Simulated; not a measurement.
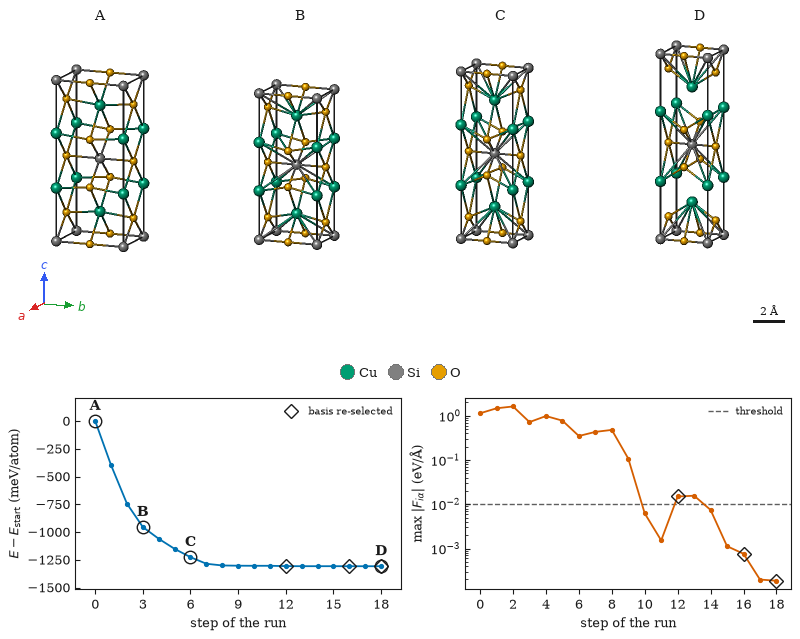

Frames of a relaxation of solid Cu₂SiO₃ (built on the Li2TiO3-71 type type), marked on the history of the run. Style: ball-and-stick. Shown: the conventional cell (2 times the calculation's cell), slightly off an axis. Lengths and directions refer to the drawn axes.

Computed with DFT, PBEsol, plane waves, PAW.

Input file:
```yaml
crystal:
  lattice:
    - [-1.7384534, 2.35184788, 5.35175842]
    - [1.7384534, -2.35184788, 5.35175842]
    - [1.7384534, 2.35184788, -5.35175842]
  atoms:
    - { symbol: Cu, position: [0.670004, 0.670004, 0.0] }
    - { symbol: Cu, position: [0.329996, 0.329996, 0.0] }
    - { symbol: Si, position: [0.0, 0.0, 0.0] }
    - { symbol: O, position: [0.5, 0.0, 0.5] }
    - { symbol: O, position: [0.147654, 0.647654, 0.5] }
    - { symbol: O, position: [0.852346, 0.352346, 0.5] }
kpoints:
  mp_grid: { grid: [8, 8, 8] }
hamiltonian:
  xc: pbesol
scf:
  occupations: { method: fermi_dirac, width: 0.03 }
relax:
  f_tol: 0.01
  cell: {}
  max_steps: 120
```

Command:
```bash
dft run input.yaml --threads 2 --pin off --max-ram 2211MiB --backend cpu --events-out ev --progress --plain --runs-dir out
```

Describe the path.

Answer. The largest moves relative to the cell, 0.58 Å, are those of O5 and O6. O6 goes along +c. Largest moves by element: O 0.58 Å, Cu 0.23 Å. Si stays in place. The drawn cell changes as follows: a 3.477 → 2.760 Å (−20.6 %), b 4.704 → 3.308 Å (−29.7 %), c 10.704 → 12.301 Å (+14.9 %); the volume changes by −35.8 %. Near-neighbour distances that change, for instance: Cu1–Cu2 3.389 → 2.628 Å, Si3–Si3 3.477 → 2.760 Å, Si3–O4 2.352 → 1.654 Å, Si3–O5 2.349 → 1.855 Å. Among the angles between lasting bonds that change: O5–Cu1–O5 168.4° → 113.5°, Cu1–O5–Cu1 168.4° → 113.5°. The space group stays Immm (No. 71). Over 15 accepted moves (18 points after the start) the energy falls by 1308 meV per atom. The largest force component goes from 1.1 to 0.00019 eV/Å. The pressure goes from −31.47 to 0.01 GPa. The SCF was repeated 3 times at an unchanged geometry on a basis and grid sized afresh for the cell, which shifted the energy by 2.8 meV per atom at most. The run took 120 s on 2 threads of Arm Neoverse V2, with other jobs on the host, peak memory 0.52 GiB. Energy changes below include the shifts from bases selected anew. From step 0 to 3: O atoms move most (0.24 Å), volume −32.7 %, energy −955 meV per atom. From step 3 to 6: Cu and O atoms move most (0.17 Å), volume −8.6 %, energy −271 meV per atom. From step 6 to 18: Cu atoms move most (0.09 Å), volume +4.3 %, energy −81.6 meV per atom.
